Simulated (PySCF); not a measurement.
# What a change does: NMR shielding calculation on C3H7PSi

System: C3H7PSi, SMILES CC#C[SiH2]P.
Method of run A: GIAO PBE0/pcSseg-1 NMR shielding, non-relativistic, gas phase (PySCF 2.14.0).

The geometry comes from this level: GFN2-xTB. Text and figures count atoms from 1; the logs count them from 0 in places.

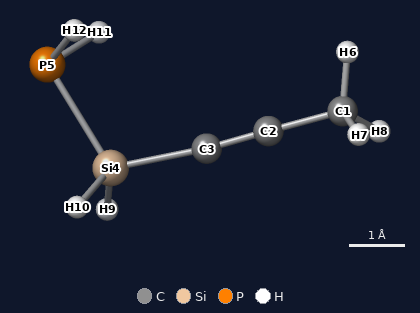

**Figure 1.** The input geometry (ball-and-stick view, seen at a tilt; atoms are numbered from 1 in the order of the input).

## The input, run A
```
{"job": {"kind": "nmr", "xc": "PBE0", "basis": "pcSseg-1", "pop": false, "scf": {"level_shift": 0.3}}, "charge": 0, "multiplicity": 1}
C      2.617992     0.308835    -0.338769
C      1.282314    -0.001604     0.115497
C      0.173064    -0.268892     0.507954
Si    -1.572781    -0.612838     0.995648
P     -3.016128     0.229773    -0.507872
H      2.570393     0.907471    -1.248502
H      3.152684     0.870532     0.426872
H      3.164433    -0.610490    -0.548217
H     -1.785664    -2.062986     1.043027
H     -1.852106     0.033050     2.282247
H     -2.339304    -0.253916    -1.611449
H     -2.393698     1.460381    -0.598334
```

The first line tells a small driver script what to run in PySCF; the rest is the geometry in Å.

Command:
```bash
OMP_NUM_THREADS=1 python <driver script> task.json out
```

Hardware: 1 CPU thread, shared host.

## Output (run A)
```
final grid: 95080 points
cycle   1  E = -748.8377757596  dE =  3.454e-01  |g| = 3.636e-01  |ddm| = 3.281e+00
cycle   2  E = -748.8749660525  dE = -3.719e-02  |g| = 1.817e-01  |ddm| = 6.196e-01
cycle   3  E = -748.8823725704  dE = -7.407e-03  |g| = 4.424e-02  |ddm| = 2.388e-01
cycle   4  E = -748.8829599313  dE = -5.874e-04  |g| = 2.183e-02  |ddm| = 7.939e-02
cycle   5  E = -748.8830891265  dE = -1.292e-04  |g| = 5.041e-03  |ddm| = 2.873e-02
cycle   6  E = -748.8831024109  dE = -1.328e-05  |g| = 1.612e-03  |ddm| = 1.216e-02
cycle   7  E = -748.8831043638  dE = -1.953e-06  |g| = 6.904e-04  |ddm| = 5.299e-03
cycle   8  E = -748.8831047630  dE = -3.992e-07  |g| = 2.859e-04  |ddm| = 2.388e-03
cycle   9  E = -748.8831048523  dE = -8.930e-08  |g| = 1.379e-04  |ddm| = 1.148e-03
cycle  10  E = -748.8831048732  dE = -2.091e-08  |g| = 6.736e-05  |ddm| = 5.936e-04
cycle  11  E = -748.8831048783  dE = -5.140e-09  |g| = 3.158e-05  |ddm| = 3.044e-04
cycle  12  E = -748.8831048796  dE = -1.254e-09  |g| = 1.569e-05  |ddm| = 1.585e-04
cycle  13  E = -748.8831048799  dE = -3.058e-10  |g| = 7.838e-06  |ddm| = 8.053e-05
level shift removed, Fock matrix diagonalised once more
converged SCF energy = -748.8831048799

GIAO shielding tensors (ppm)
atom      isotropic    diamagn.    paramagn.     s11        s22        s33       span
  0 C      180.689     251.204     -70.515    172.359    172.427    197.281     24.922
  1 C       70.317     273.275    -202.957    -23.366    -18.843    253.161    276.528
  2 C      103.797     260.096    -156.299     14.089     25.769    271.533    257.445
  3 Si     425.063     882.557    -457.494    388.679    441.705    444.806     56.127
  4 P      596.593     968.176    -371.583    552.638    603.905    633.238     80.600
  5 H       29.618      29.589       0.029     24.544     28.256     36.055     11.511
  6 H       29.619      27.546       2.073     24.625     27.820     36.411     11.787
  7 H       29.619      27.750       1.869     24.629     27.836     36.391     11.763
  8 H       27.180      29.304      -2.123     23.204     25.804     32.532      9.327
  9 H       27.180      29.278      -2.098     23.204     25.804     32.532      9.327
 10 H       30.411      32.463      -2.053     25.874     27.547     37.810     11.935
 11 H       30.410      32.433      -2.023     25.874     27.549     37.807     11.933
```

For run B the input was changed thus:
```diff
-"xc": "PBE0"
+"xc": "BP86"
-"scf": {"level_shift": 0.3}
```

Predict how the results change.

The total energies belong to different methods, so their difference says nothing on which is more stable or more accurate. The HOMO goes from −7.16 to −6.14 eV. The LUMO goes from −0.03 to −0.98 eV. The dipole moment goes from 2.45 to 2.41 D. Of all shieldings, the largest change is that of P5, by −19.1 ppm. The functional changes from PBE0 to BP86. The number of SCF iterations is the same.

## Output (run B)
```
coarse grid: 10848 points
cycle   1  E = -749.2414055709  dE =  2.844e-01  |g| = 4.989e-01  |ddm| = 3.410e+00
cycle   2  E = -749.1751147211  dE =  6.629e-02  |g| = 6.809e-01  |ddm| = 1.469e+00
cycle   3  E = -749.3001609268  dE = -1.250e-01  |g| = 1.979e-01  |ddm| = 1.012e+00
cycle   4  E = -749.3090007865  dE = -8.840e-03  |g| = 7.492e-02  |ddm| = 1.966e-01
cycle   5  E = -749.3104639668  dE = -1.463e-03  |g| = 2.016e-02  |ddm| = 1.025e-01
cycle   6  E = -749.3105774800  dE = -1.135e-04  |g| = 4.194e-03  |ddm| = 2.765e-02
cycle   7  E = -749.3105820231  dE = -4.543e-06  |g| = 7.798e-04  |ddm| = 5.488e-03
final grid: 95080 points
cycle   8  E = -749.3523984803  dE = -1.980e-05  |g| = 4.406e-03  |ddm| = 4.677e-02
cycle   9  E = -749.3523930064  dE =  5.474e-06  |g| = 6.251e-03  |ddm| = 7.652e-03
cycle  10  E = -749.3524017458  dE = -8.739e-06  |g| = 2.076e-03  |ddm| = 5.061e-03
cycle  11  E = -749.3524028598  dE = -1.114e-06  |g| = 4.483e-04  |ddm| = 1.781e-03
cycle  12  E = -749.3524029069  dE = -4.710e-08  |g| = 4.654e-05  |ddm| = 3.686e-04
cycle  13  E = -749.3524029075  dE = -5.739e-10  |g| = 2.089e-05  |ddm| = 1.120e-04
converged SCF energy = -749.3524029075

GIAO shielding tensors (ppm)
atom      isotropic    diamagn.    paramagn.     s11        s22        s33       span
  0 C      175.570     252.963     -77.393    166.542    166.626    193.541     26.999
  1 C       68.120     271.850    -203.730    -24.305    -18.709    247.374    271.679
  2 C      100.927     259.400    -158.473     11.753     24.705    266.322    254.570
  3 Si     410.784     883.954    -473.170    371.690    429.002    431.660     59.970
  4 P      577.504     968.364    -390.859    531.828    590.322    610.363     78.535
  5 H       29.571      29.977      -0.406     24.655     28.329     35.728     11.073
  6 H       29.570      27.625       1.945     24.731     27.907     36.072     11.341
  7 H       29.570      27.861       1.709     24.735     27.922     36.053     11.318
  8 H       27.058      29.580      -2.522     23.141     25.757     32.277      9.136
  9 H       27.058      29.553      -2.495     23.141     25.757     32.277      9.135
 10 H       30.382      32.499      -2.117     26.033     27.626     37.487     11.454
 11 H       30.381      32.467      -2.086     26.032     27.627     37.483     11.451
```

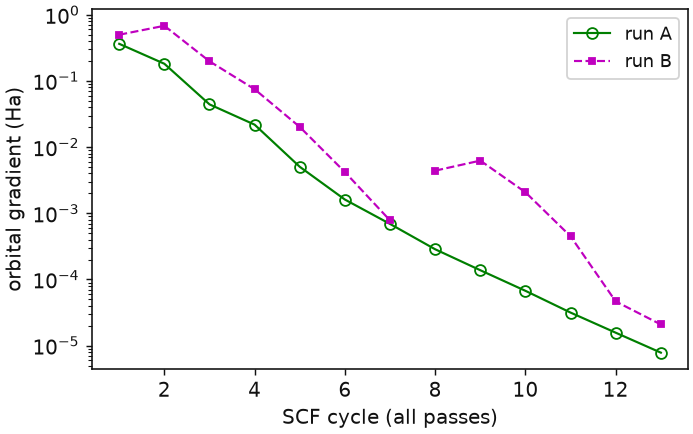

**Figure 2.** Convergence of the two runs: orbital gradient against the SCF cycle. A break in a curve parts two SCF passes (coarse and final grid). Run A takes 13 cycles in all, and run B takes 13.

## The two runs side by side

```tsv
quantity	run A	run B
outcome	converged	converged
total energy (hartree)	−748.883105	−749.352403
HOMO (eV)	−7.16	−6.14
LUMO (eV)	−0.03	−0.98
dipole moment (D)	2.45	2.41
shielding of C1 (ppm)	180.7	175.6
shielding of C2 (ppm)	70.3	68.1
shielding of C3 (ppm)	103.8	100.9
shielding of Si4 (ppm)	425.1	410.8
shielding of P5 (ppm)	596.6	577.5
shielding of H9 (ppm)	27.2	27.1
shielding of H10 (ppm)	27.2	27.1
SCF iterations	13	13
basis functions	134	134
wall time (shared host)	10 s	12 s
```

Hardware used for the timed runs behind this: one thread of Intel Xeon Platinum 8488C. The machines were shared with other jobs.
